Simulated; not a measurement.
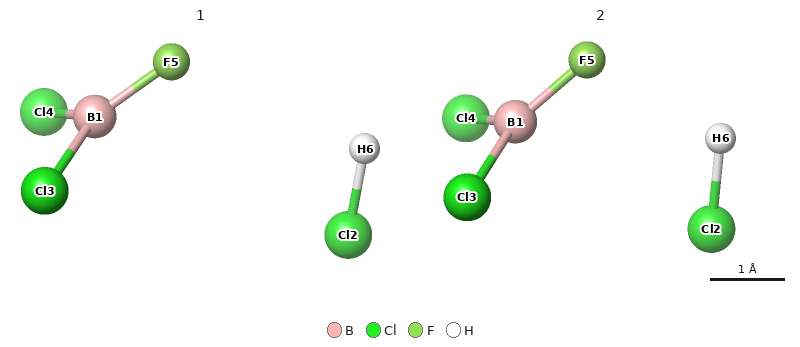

Two geometries of BHCl3F, drawn at one scale. One is the start of a relaxation, the other its converged end. A ball-and-stick model, seen from a free direction.

Method: RHF/6-31G*. Set-up: no spin polarisation; force threshold 0.03 eV/Å; at most 50 steps.

### Which one is relaxed?

Structure 1 is the relaxed one. The run was meant to prepare an end point of a later path (reaction) calculation, from a guessed geometry; whether the relaxed structure still is that end point isn't judged here. The atom that moves furthest after the best rigid fit is H6 (0.61 Å). By element the largest moves are H 0.61 Å, Cl 0.51 Å, B 0.29 Å, F 0.21 Å. Near-neighbour distances that change, for instance: Cl2–H6 1.317 → 1.267 Å, B1–F5 1.315 → 1.303 Å. The energy falls by 0.189 eV in 8 accepted moves (10 points after the start). Largest force component: 1.6 eV/Å at the start, 0.0038 eV/Å at the end. The line search rejected the trial steps at points 5, 8 of the run, counted from 0.

Run time: the run behind this (6 atoms in its input) took 24 s of wall time on one thread of Arm Neoverse V1, with a peak memory of 0.17 GiB. The command was `dft run input.yaml --threads 1 --pin off --max-ram 2048MiB --backend cpu --events-out ev --progress --plain --runs-dir out`. The host was shared, and the program was a development build.
